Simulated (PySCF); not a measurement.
## Electronic structure of C8H24Ga2N2 in real space

Input

```
{"job": {"kind": "uv", "xc": "wB97X-D", "basis": "def2-SVPD", "ip": false, "nstates": 15}, "charge": 0, "multiplicity": 1}
Ga     1.094317     0.889930     0.413372
C      2.938624     0.156718     0.395694
C      3.420100    -0.323391     1.762844
C      0.492252     2.533943     1.351160
C     -0.999685     2.832795     1.234409
N      0.314875     0.839807    -1.457390
Ga    -0.998654    -0.637635    -1.007037
C     -0.461393    -2.319043    -1.918485
C      1.021300    -2.667323    -1.832978
C     -2.846076     0.095120    -0.935341
C     -3.676128    -0.404438     0.244613
N     -0.192286    -0.615372     0.852699
H      2.979094    -0.672262    -0.332476
H      3.624364     0.928761     0.004801
H      4.444853    -0.732061     1.735143
H      2.773913    -1.119397     2.170586
H      3.420529     0.491141     2.506026
H      0.778041     2.438549     2.413792
H      1.081058     3.386747     0.970706
H     -1.621285     2.010422     1.626553
H     -1.297279     3.741985     1.784334
H     -1.310856     2.982210     0.187160
H     -0.122093     1.710255    -1.757800
H      0.994125     0.593304    -2.176451
H     -0.775946    -2.251717    -2.975046
H     -1.068776    -3.137576    -1.492390
H      1.367716    -2.760138    -0.789871
H      1.265676    -3.621013    -2.331498
H      1.655081    -1.896252    -2.302405
H     -3.353381    -0.155826    -1.882909
H     -2.789200     1.197344    -0.911875
H     -3.770328    -1.503102     0.246622
H     -3.226940    -0.123431     1.212456
H     -4.700969     0.004442     0.246567
H      0.265199    -1.487061     1.116963
H     -0.860911    -0.406535     1.592993
```

Launched as:

```sh
OMP_NUM_THREADS=2 python probes_run.py task.json out
```

Geometry: PBE0-D3(BJ)/def2-SVP.

Computed with wB97X-D/def2-SVPD, SCF density, gas phase (PySCF 2.14.0).

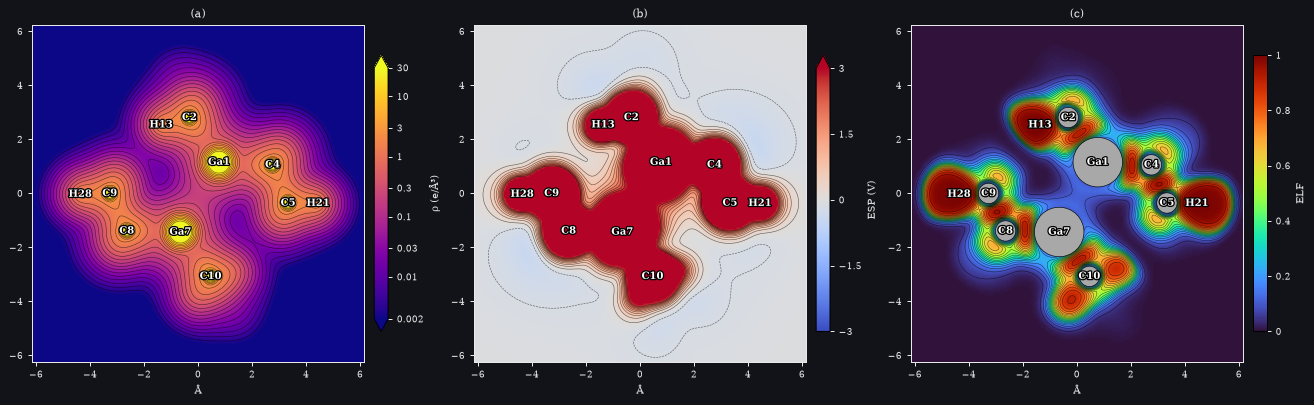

Figure 1. (a) total electron density; (b) electrostatic potential; (c) ELF on the plane of atoms Ga1, C4 and C5. Grey discs cover the atomic cores in the ELF map.

Q: What does the map show?

A:
- Atoms in the plane: Ga, C and H.
- C–C (1.53 Å): the density is about 1.6 e/Å³ at the midpoint; the ELF peaks at about 0.95 between the atoms (localised, covalent bonding).
- C–Ga (1.98 Å): the density is about 0.79 e/Å³ at the midpoint; the ELF peaks at about 0.95 in the valence shell of C, 0.7 Å from its nucleus, and is about 0.60 at the midpoint.
- C–H (1.10 Å): the density is about 1.8 e/Å³ at the midpoint; the ELF climbs to about 1 towards the hydrogen, as it does in any bond to H; an ordinary covalent bond to hydrogen.
- In this plane, outside the dense part of the molecule, the potential is most negative (−0.4 V) near C4.

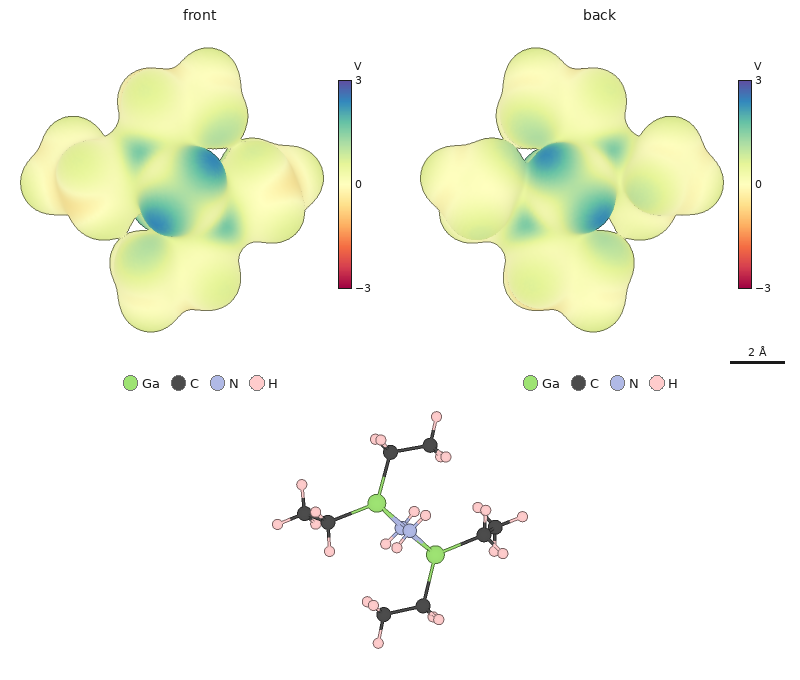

Figure 2. The molecular electrostatic potential painted on the density surface at 0.004 e/bohr³, seen from the front and from behind; the colour scale runs from red (negative) to blue (positive). The bare structure is drawn below in the same view.

Q: Describe the electrostatic potential map.

A: The most negative region (about −0.4 V) lies over C2, C4, C8 and C10, the most positive (about +2.3 V) over H23, H24, H35 and H36.

Q: How polar is the molecule by this calculation?

A: Its dipole moment is 0.35 D.

Time and hardware: the TDDFT wB97X-D/def2-SVPD run behind this (36 atoms in its input) needed 4.3 min of wall time on 2 threads of Intel Xeon 6975P-C, with a peak memory of 4.5 GiB. The host was shared, so the time is rough.
